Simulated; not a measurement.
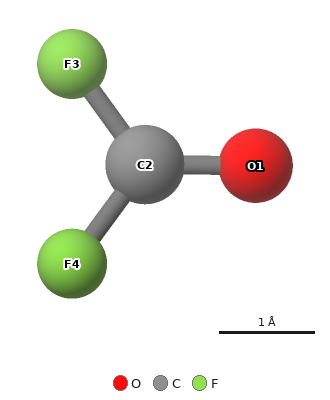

**Figure 1.** The starting structure (ball-and-stick view, seen on its broad side; atoms are numbered from 1 in the order of the input).

## Geometry relaxation, with input and output: CF2O

System: CF2O, SMILES O=C(F)F.
Method: wB97M-V/def2-SVP, RKS.

The geometry comes from this level: PBE0-D4/def2-TZVP. Figures and captions count atoms from 1; the log counts them from 0 in places.

### What the program printed
```
The last accepted step is kept in runs//last_step.txt (removed where the run ends without a failure and the disk answers)
Functional definition: wB97M-V
  name "wB97M-V"
  parameter omega = 0.3/bohr
  parameter cx = 0.15
  parameter cx01 = 1.007
  parameter cx10 = 0.259
  parameter css00 = 0.443
  parameter css04 = -1.437
  parameter css10 = -4.535
  parameter css20 = -3.390
  parameter css43 = 4.278
  parameter cos00 = 1.000
  parameter cos10 = 1.358
  parameter cos20 = 2.924
  parameter cos21 = -8.812
  parameter cos60 = -1.390
  parameter cos61 = 9.142
  parameter b = 6.0
  parameter c = 0.01
  gx(w, u) = 1 - cx + cx01*u + cx10*w
  gss(w, u) = css00 + css04*u^4 + css10*w + css20*w^2 + css43*w^4*u^3
  gos(w, u) = cos00 + cos10*w + (cos20 + cos21*u)*w^2 + (cos60 + cos61*u)*w^6
  exchange = spin_sum(e_x_unif_sr(omega)*gx(b97_w, b97_u_x)) + cx*exact_x_sr(omega) + exact_x_lr(omega)
  correlation = spin_sum(e_c_pw_mod_same_spin*gss(b97_w, b97_u_same))
      + integral(e_c_pw_mod_opposite_spin*gos(b97_w_opposite, b97_u_opposite)) + vv10(b, c)
588 factors; integrals over basis functions are off by at most 3.4e-4 eV
136 factors; integrals over basis functions are off by at most 8.0e-7 eV
mean field evaluation 1: about -8504.5571 eV, gradient 5.1e1 eV
mean field evaluation 2: about -8502.1709 eV, gradient 6.6e1 eV
mean field evaluation 4: about -8509.0729 eV, gradient 2.3e0 eV
mean field evaluation 8: about -8509.0802 eV, gradient 1.6e-2 eV
mean field evaluation 16: about -8509.0802 eV, gradient 7.2e-6 eV
mean field -8509.08020182 eV, -312.7029297553 hartree, gradient 7.2e-6 eV, S^2 0.000000; 0 other end points of the search recorded, 0 dependent functions left out
the calculation of the forces begins
reference -8509.08021572 eV, -312.7029302661 hartree; 16, 16 occupied and 40, 40 virtual orbitals, 588 factors
relax step   1: F+E_penalty+E_count = -8509.08020182 eV  Δ(F+E_penalty+E_count) = +0.000e0 eV  max|allowed force component| = 3.431e-1 eV/Å  Δτ_max = 0.0000 Å  (27 SCF iters, accepted)
these checks for a lower state are left out or cut short: starts, cluster_reference, orbital_swaps, neighbouring_geometries, increment
588 factors; integrals over basis functions are off by at most 3.5e-4 eV
136 factors; integrals over basis functions are off by at most 8.0e-7 eV
mean field -8509.08107131 eV, -312.7029617085 hartree, gradient 3.3e-5 eV, S^2 0.000000; 0 other end points of the search recorded, 0 dependent functions left out
the calculation of the forces begins
reference -8509.08108522 eV, -312.7029622194 hartree; 16, 16 occupied and 40, 40 virtual orbitals, 588 factors
relax step   2: F+E_penalty+E_count = -8509.08107131 eV  Δ(F+E_penalty+E_count) = -8.695e-4 eV  max|allowed force component| = 3.846e-2 eV/Å  Δτ_max = 0.0022 Å  (29 SCF iters, accepted)
these checks for a lower state are left out or cut short: starts, cluster_reference, orbital_swaps, neighbouring_geometries, increment
588 factors; integrals over basis functions are off by at most 3.5e-4 eV
136 factors; integrals over basis functions are off by at most 8.1e-7 eV
mean field -8509.08111921 eV, -312.7029634687 hartree, gradient 4.7e-5 eV, S^2 0.000000; 0 other end points of the search recorded, 0 dependent functions left out
the calculation of the forces begins
reference -8509.08113312 eV, -312.7029639797 hartree; 16, 16 occupied and 40, 40 virtual orbitals, 588 factors
relax step   3: F+E_penalty+E_count = -8509.08111921 eV  Δ(F+E_penalty+E_count) = -4.790e-5 eV  max|allowed force component| = 7.063e-3 eV/Å  Δτ_max = 0.0009 Å  (22 SCF iters, accepted)
these checks for a lower state are left out or cut short: starts, cluster_reference, orbital_swaps, neighbouring_geometries, increment
588 factors; integrals over basis functions are off by at most 3.5e-4 eV
136 factors; integrals over basis functions are off by at most 8.0e-7 eV
mean field evaluation 32: about -8509.0811 eV, gradient 1.7e-5 eV
mean field -8509.08112137 eV, -312.7029635479 hartree, gradient 1.7e-5 eV, S^2 0.000000; 0 other end points of the search recorded, 0 dependent functions left out
the calculation of the forces begins
reference -8509.08113527 eV, -312.7029640589 hartree; 16, 16 occupied and 40, 40 virtual orbitals, 588 factors
relax step   4: F+E_penalty+E_count = -8509.08112137 eV  Δ(F+E_penalty+E_count) = -2.156e-6 eV  max|allowed force component| = 7.292e-3 eV/Å  Δτ_max = 0.0004 Å  (21 SCF iters, accepted)
these checks for a lower state are left out or cut short: starts, cluster_reference, orbital_swaps, neighbouring_geometries, increment
588 factors; integrals over basis functions are off by at most 3.5e-4 eV
136 factors; integrals over basis functions are off by at most 8.0e-7 eV
mean field -8509.08112184 eV, -312.7029635653 hartree, gradient 8.7e-6 eV, S^2 0.000000; 0 other end points of the search recorded, 0 dependent functions left out
the calculation of the forces begins
reference -8509.08113574 eV, -312.7029640762 hartree; 16, 16 occupied and 40, 40 virtual orbitals, 588 factors
relax step   5: F+E_penalty+E_count = -8509.08112184 eV  Δ(F+E_penalty+E_count) = -4.714e-7 eV  max|allowed force component| = 3.847e-5 eV/Å  Δτ_max = 0.0001 Å  (21 SCF iters, accepted)
```

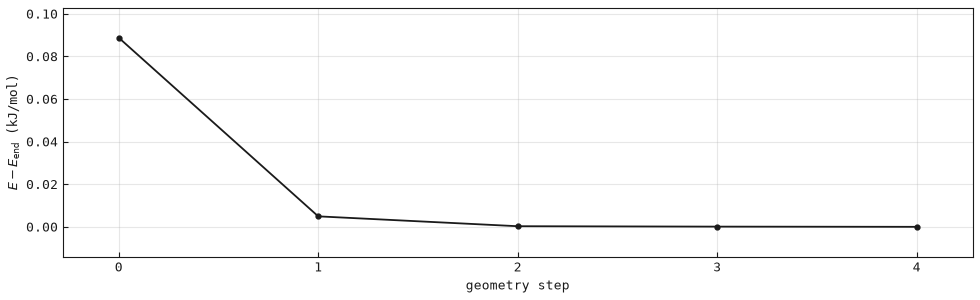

**Figure 2.** Progress of the relaxation, step by step (the first geometry is step 0 here and step 1 in the log). Over 4 geometry steps the energy falls by 0.09 kJ/mol. Largest force component: 0.34 eV/Å at the start, under 0.0001 eV/Å at the end. The atoms keep their places after the best rigid fit (all moves are under 0.005 Å).

```
588 factors; integrals over basis functions are off by at most 3.5e-4 eV
136 factors; integrals over basis functions are off by at most 8.0e-7 eV
mean field -8509.08112184 eV, -312.7029635653 hartree, gradient 8.7e-6 eV, S^2 0.000000; 1 other end points of the search recorded, 0 dependent functions left out
the calculation of the forces begins
reference -8509.08113574 eV, -312.7029640762 hartree; 16, 16 occupied and 40, 40 virtual orbitals, 588 factors
Total energy: -8509.08113574 eV, -312.7029640762 hartree
Atom 0 at    -1.244710    -0.157660     0.154164 Å, force     0.000024     0.000003    -0.000003 eV/Å
Atom 1 at    -0.090787    -0.011498     0.011241 Å, force    -0.000038    -0.000005     0.000005 eV/Å
Atom 2 at     0.846500    -0.829195     0.426049 Å, force     0.000010    -0.000012     0.000006 eV/Å
Atom 3 at     0.488987     0.998353    -0.591464 Å, force     0.000005     0.000014    -0.000008 eV/Å
Dipole moment:     0.223585     0.028320    -0.027693 e Å
```

### Trajectory as extended XYZ (Å, eV, eV/Å), 5 frames, from step=1 to step=5
```
4
Properties=species:S:1:pos:R:3:forces:R:3 step=1 energy=-8509.08020
O    -1.2427   -0.1574    0.1539   -0.3431  -0.0435   0.0425
C    -0.0918   -0.0116    0.0114    0.2348   0.0297  -0.0291
F     0.8455   -0.8267    0.4247    0.0769  -0.1094   0.0580
F     0.4890    0.9957   -0.5900    0.0314   0.1231  -0.0714
4
Properties=species:S:1:pos:R:3:forces:R:3 step=2 energy=-8509.08107
O    -1.2448   -0.1577    0.1542   -0.0242  -0.0031   0.0030
C    -0.0911   -0.0115    0.0113    0.0104   0.0013  -0.0013
F     0.8465   -0.8281    0.4255    0.0143  -0.0367   0.0201
F     0.4894    0.9974   -0.5909   -0.0004   0.0385  -0.0218
4
Properties=species:S:1:pos:R:3:forces:R:3 step=3 energy=-8509.08112
O    -1.2449   -0.1577    0.1542    0.0071   0.0009  -0.0009
C    -0.0909   -0.0115    0.0113   -0.0007  -0.0001   0.0001
F     0.8466   -0.8290    0.4259   -0.0021  -0.0056   0.0033
F     0.4892    0.9982   -0.5914   -0.0042   0.0048  -0.0025
4
Properties=species:S:1:pos:R:3:forces:R:3 step=4 energy=-8509.08112
O    -1.2447   -0.1577    0.1542    0.0012   0.0002  -0.0002
C    -0.0907   -0.0115    0.0112   -0.0073  -0.0009   0.0009
F     0.8464   -0.8292    0.4261    0.0032  -0.0005   0.0001
F     0.4889    0.9984   -0.5915    0.0028   0.0013  -0.0009
4
Properties=species:S:1:pos:R:3:forces:R:3 step=5 energy=-8509.08112
O    -1.2447   -0.1577    0.1542    0.0000   0.0000   0.0000
C    -0.0908   -0.0115    0.0112    0.0000   0.0000   0.0000
F     0.8465   -0.8292    0.4260    0.0000   0.0000   0.0000
F     0.4890    0.9984   -0.5915    0.0000   0.0000   0.0000
```

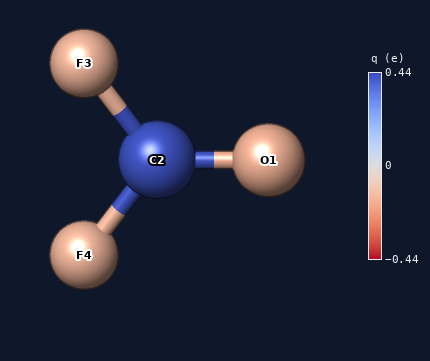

**Figure 3.** Mulliken charges, as the colour of each atom (ball-and-stick view, seen at a tilt; atoms are numbered from 1 in the order of the input). By element: O −0.15, C +0.42 and F −0.13 e.

This output came from the following input.

### Input file
```yaml
basis:
  gaussian: {orbitals: def2-SVP}
crystal:
  periodic: [false, false, false]
  atoms:
    - {symbol: O, position_ang: [-1.242660, -0.157400, 0.153910]}
    - {symbol: C, position_ang: [-0.091830, -0.011630, 0.011370]}
    - {symbol: F, position_ang: [0.845490, -0.826670, 0.424670]}
    - {symbol: F, position_ang: [0.488990, 0.995700, -0.589960]}
relax: {f_tol: 0.002}
hamiltonian: {xc: {name: wB97M-V}}
```

Command:
```bash
dft run in.yaml --threads 1 --pin off --max-ram 3480MiB --events-out events.jsonl --progress --plain --runs-dir runs
```

### Summary

- outcome: converged
- total energy: −312.702964 hartree
- basis functions: 56
- largest force: 0.000 eV/Å
- SCF solution under orbital rotations: stable
- dipole moment: 1.09 D
- hardware: 1 thread of Arm Neoverse V1, 24 GiB of memory available, shared host
- wall time: 23 s
- peak memory: 0.14 GiB
